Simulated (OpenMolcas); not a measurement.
# NO: single-point calculation (part 1 of 2)

System: NO, multiplicity 2, SMILES [N]=O.
Method: CASSCF/ANO-R1, sfX2C (OpenMolcas 26.06).

The geometry comes from this level: PBE0-D4/def2-TZVP.

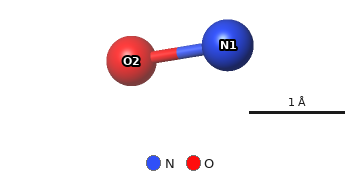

Figure 1. The structure as given in the input (ball-and-stick view, seen at a tilt; atoms are numbered from 1 in the order of the input).

## Input
```
>>> EXPORT MOLCAS_PRINT=2

&GATEWAY
 Coord
 mol.xyz
 Basis
 ANO-R0
 Group
 NoSym

&SEWARD

&RASSCF
 FileOrb
 $CurrDir/step1.RasOrb
 Alter
 2
 1 4 7
 1 9 10
 Spin
 2
 Nactel
 3 0 0
 Inactive
 6
 Ras2
 3
 OrbListing
 Nothing
>>> COPY $Project.RunFile RUNFIL1
>>> COPY $Project.RasOrb INPORB

&GATEWAY
 Coord
 mol.xyz
 Basis
 ANO-R1
 Group
 NoSym

&SEWARD
>>> COPY $Project.RunFile RUNFIL2

&EXPBAS

&RASSCF
 FileOrb
 $Project.ExpOrb
 Spin
 2
 Nactel
 3 0 0
 Inactive
 6
 Ras2
 3
 OrbListing
 Nothing
 OrbAppear
 Compact
```

## File mol.xyz
```
2

N     -0.483620     0.177030    -0.243990
O      0.483620    -0.177030     0.243990
```

Run on 1 thread of Intel Xeon (Granite Rapids), 64 GiB of memory available, shared host.

Launched with:
```bash
export MOLCAS_MEM=1860
pymolcas step2.inp > step2.log
```

## Output
```
--- Start Module: gateway ---

                                              &GATEWAY

                       available to each process: 1.9 GB of memory, 1 thread

++    Symmetry information:
      ---------------------

                    Character Table for C1

                             E
                    a        1  x, y, xy, Rz, z, xz, Ry, yz, Rx, I
--

++    Basis set information:
      ----------------------

      Basis set label: N.ANO-R...2S1P.

      Electronic valence basis set:
      ------------------
      Associated Effective Charge   7.000000 au
      Associated Actual Charge      7.000000 au
      Nuclear Model: Finite nucleus - Gaussian distribution
        Gaussian exponent, Xi/bohr**(-2):  6.28656E+08

      Shell  nPrim  nBasis  Cartesian Spherical Contaminant
         s      13       2        X
         p       8       1        X

      Basis set label: O.ANO-R...2S1P.

      Electronic valence basis set:
      ------------------
      Associated Effective Charge   8.000000 au
      Associated Actual Charge      8.000000 au
      Nuclear Model: Finite nucleus - Gaussian distribution
        Gaussian exponent, Xi/bohr**(-2):  5.86314E+08

      Shell  nPrim  nBasis  Cartesian Spherical Contaminant
         s      13       2        X
         p       8       1        X
--

++    Molecular structure info:
      -------------------------

                    ************************************************
                    **** Cartesian Coordinates / bohr, angstrom ****
                    ************************************************

     Center  Label                x              y              z                     x              y              z
        1      N1              -0.913909       0.334538      -0.461074             -0.483620       0.177030      -0.243990
        2      O2               0.913909      -0.334538       0.461074              0.483620      -0.177030       0.243990
--

            Nuclear Potential Energy             26.00031059 au

--- Stop Module: gateway /rc=_RC_ALL_IS_WELL_ ---

--- Start Module: seward ---

                                              &SEWARD

                       available to each process: 1.9 GB of memory, 1 thread

               SEWARD will generate:
                  Multipole Moment integrals up to order  2
                  Kinetic Energy integrals
                  Nuclear Attraction integrals (finite nuclei - Gaussian type)
                  One-Electron Hamiltonian integrals
                  Velocity integrals
                  Relativistic X2C integrals
                  Orbital angular momentum around (  0.0607  -0.0222   0.0306 )
                  Velocity quadrupole around (  0.0607  -0.0222   0.0306 )
                  Atomic mean-field integrals
                  Two-Electron Repulsion integrals

                   Integrals are discarded if absolute value <: 1.00E-14
                   Integral cutoff threshold is set to       <: 1.00E-16

            Nuclear Potential Energy             26.00031059 au

      Basis set specifications :
      Symmetry species         a
      Basis functions           10

--- Stop Module: seward /rc=_RC_ALL_IS_WELL_ ---

--- Start Module: rasscf ---

                                              &RASSCF

                       available to each process: 1.9 GB of memory, 1 thread

      Header of the ONEINT file:
      --------------------------

      OrdInt status: non-squared

      Cartesian coordinates in angstrom:
      -----------------------------------------------------
      No.  Label        X            Y            Z
      -----------------------------------------------------
       1   N1        -0.48362000   0.17703000  -0.24399000
       2   O2         0.48362000  -0.17703000   0.24399000
      -----------------------------------------------------
      Nuclear repulsion energy =   26.00031059

++    Wave function specifications:
      -----------------------------

      Number of closed shell electrons          12
      Number of electrons in active shells       3
      Max number of holes in RAS1 space          0
      Max nr of electrons in RAS3 space          0
      Number of inactive orbitals                6
      Number of active orbitals                  3
      Number of secondary orbitals               1
      Spin quantum number                      0.5
      State symmetry                             1
--

++    Orbital specifications:
      -----------------------

      Symmetry species                           1
                                                 a
      Frozen orbitals                            0
      Inactive orbitals                          6
      Active orbitals                            3
      RAS1 orbitals                              0
      RAS2 orbitals                              3
      RAS3 orbitals                              0
      Secondary orbitals                         1
      Deleted orbitals                           0
      Number of basis functions                 10
--

++    CI expansion specifications:
      ----------------------------

      Number of CSFs                             8
      Number of determinants                     9
      Number of root(s) required                 1
      Root chosen for geometry opt.              1
      CI root used                               1

      highest root included in the CI            1
      max. size of the explicit Hamiltonian      8
--

++    Optimization specifications:
      ----------------------------

      RASSCF algorithm: Conventional
      Maximum number of macro iterations       200
      Maximum number of SX iterations          100
      Threshold for RASSCF energy            1.000E-08
      Threshold for max MO rotation          1.000E-01
      Threshold for max BLB element          1.000E-04
      Level shift parameter                  5.000E-01
      Make Quasi-Newton update
--

      The MO-coefficients are taken from the file:
      step1.RasOrb
      Title: RASSCF canonical orbitals for CASPT2

      Total molecular charge    0.00

      Molecular orbitals exchanged:
        In symmetry  1 :   4   7
        In symmetry  1 :   9  10

      ************************************************************************************************************************
      *                                            Wave function control section                                             *
      ************************************************************************************************************************

                                         RASSCF iterations: Energy and convergence statistics
                                         ----------------------------------------------------

          iter iter root      energy       change     param      element    value   shift minimum  type update hh:mm:ss
 Nr of preliminary CI iterations:   1
        1   1    5    1  -129.18179491    0.00E+00  -1.70E-01*   4   9 1 -2.22E-03*  0.24   0.00    SX    NO    0:00:00
        2   1    5    1  -129.18253278   -7.38E-04* -1.97E-01*   4   9 1 -2.65E-03*  0.24   0.00    SX    NO    0:00:00
        3   1    5    1  -129.18458108   -2.05E-03*  2.52E-01*   4   9 1 -4.38E-03*  0.24   0.00    SX    NO    0:00:00
        4   1    5    1  -129.18853491   -3.95E-03*  1.99E-01*   4   7 1  4.95E-03*  0.24   0.00    SX    NO    0:00:00
        5   1    6    1  -129.19152659   -2.99E-03* -2.50E-01*   4   7 1  4.26E-03*  0.24   2.19    QN   YES    0:00:00
        6   1    5    1  -129.19336523   -1.84E-03*  3.66E-02    4   9 1  7.88E-03*  0.24   1.10    QN   YES    0:00:00
        7   1    5    1  -129.19342430   -5.91E-05* -7.34E-03    4   9 1  4.13E-03*  0.24   1.29    QN   YES    0:00:00
        8   1    5    1  -129.19343691   -1.26E-05*  3.12E-03    5   8 1  7.32E-04*  0.24   1.30    QN   YES    0:00:00
        9   1    4    1  -129.19343862   -1.71E-06* -6.71E-04    4   9 1 -3.22E-04*  0.24   1.22    QN   YES    0:00:00
       10   1    4    1  -129.19343888   -2.54E-07* -1.00E-03    4   9 1 -2.08E-04*  0.24   2.50    LS   YES    0:00:00
       11   1    4    1  -129.19343879    8.35E-08*  4.63E-04    6  10 1 -3.77E-04*  0.24   0.34    LS   YES    0:00:00
       12   1    4    1  -129.19343890   -1.08E-07*  8.11E-04    4   9 1 -1.16E-04*  0.24   1.42    QN   YES    0:00:00
       13   1    4    1  -129.19343892   -1.96E-08* -1.44E-04    4   9 1 -4.74E-05   0.24   0.72    QN   YES    0:00:00
       14   1    4    1  -129.19343893   -1.19E-08* -1.74E-04    6  10 1 -8.02E-05   0.24   1.31    QN   YES    0:00:00
       15   1    4    1  -129.19343894   -4.19E-09  -4.51E-05    4   9 1  5.05E-05   0.24   0.77    QN   YES    0:00:00
      Convergence after 15 iterations
       16   1    4    1  -129.19343894   -2.42E-09  -4.51E-05    6  10 1 -3.34E-05   0.24   0.77    QN   YES    0:00:00

      ************************************************************************************************************************
                                                      Wave function printout:
                       occupation of active orbitals, and spin coupling of open shells (u,d: Spin up or down)
      ************************************************************************************************************************

      Note: transformation to natural orbitals
      has been made, which may change the order of the CSFs.

      printout of CI-coefficients larger than  0.05 for root  1
      energy=    -129.193439
      conf/sym  111     Coeff  Weight
             1  2u0   0.99724 0.99449
             8  0u2   0.07399 0.00547

      Natural orbitals and occupation numbers for root  1
      sym 1:   1.989014   1.000000   0.010986

      ************************************************************************************************************************
      *                                                    Final results                                                     *
      ************************************************************************************************************************

++    Final optimization conditions:
      ------------------------------

      Average CI energy                            -129.19343894
      RASSCF energy for state  1                   -129.19343894
      Super-CI energy                                -0.00000000
      RASSCF energy change                           -0.00000000
      Max change in MO coefficients              -3.926E-05
      Max non-diagonal density matrix element    -4.513E-05
      Maximum BLB matrix element                 -3.336E-05
      (orbital pair   6,  10 in symmetry   1)
      Norm of electronic gradient            5.003E-05
--

      Final state energy(ies):
      ------------------------

::    RASSCF root number  1 Total energy:   -129.19343894
      Von Neumann Entropy (Root   1) =  0.54914

      Mulliken population analysis for root number:  1
      -----------------------------------------------

++    Molecular charges:
      ------------------

      Mulliken charges per centre
      ---------------------------

                N1      O2
      Total    6.9266  8.0734

      N-E      0.0734 -0.0734

      Total electronic charge=   15.000000

      Total            charge=   -0.000000
--

      Expectation values of various properties for root number:  1
      -----------------------------------------------------------

++    Molecular properties:
      ---------------------

      Charge (e):
                      =   -0.0000
      Dipole Moment (debye):
      Origin of the operator (angstrom)=    0.0321   -0.0118    0.0162
                   X=  1.0098E-01               Y= -3.6963E-02               Z=  5.0944E-02           Total=  1.1899E-01
      Quadrupole Moment (debye*angstrom):
      Origin of the operator (angstrom)=    0.0321   -0.0118    0.0162
                  XX= -1.0624E+01              XY=  4.3326E-01              XZ= -9.3800E-01              YY= -9.7880E+00
                  YZ=  2.0627E-01              ZZ= -9.2470E+00
      In traceless form (debye*angstrom)
                  XX= -1.1066E+00              XY=  6.4989E-01              XZ= -1.4070E+00              YY=  1.4752E-01
                  YZ=  3.0941E-01              ZZ=  9.5904E-01
--

      Mulliken spin population analysis for root number:  1
      ---------------------------------------------------

++    Molecular charges:
      ------------------

      Mulliken spin population per centre
      ---------------------------

                N1      O2
      Total    0.6949  0.3051

      Total electronic spin=    1.000000
--

      LoProp population analysis for root number:  1
      -----------------------------------------------

++    LoProp analysis:
      ----------------

++    Static properties:
      ------------------

      LoProp Charges per center

                   N1       O2
      Nuclear      7.0000   8.0000
      Electronic  -6.9786  -8.0214

      Total        0.0214  -0.0214
--

      Natural Bond Order analysis for root number:  1
```

The OpenMolcas run behind this (2 atoms in its input) took 2.9 s (wall time) on one thread of Intel Xeon 6975P-C (Granite Rapids). The machine was shared with other jobs.
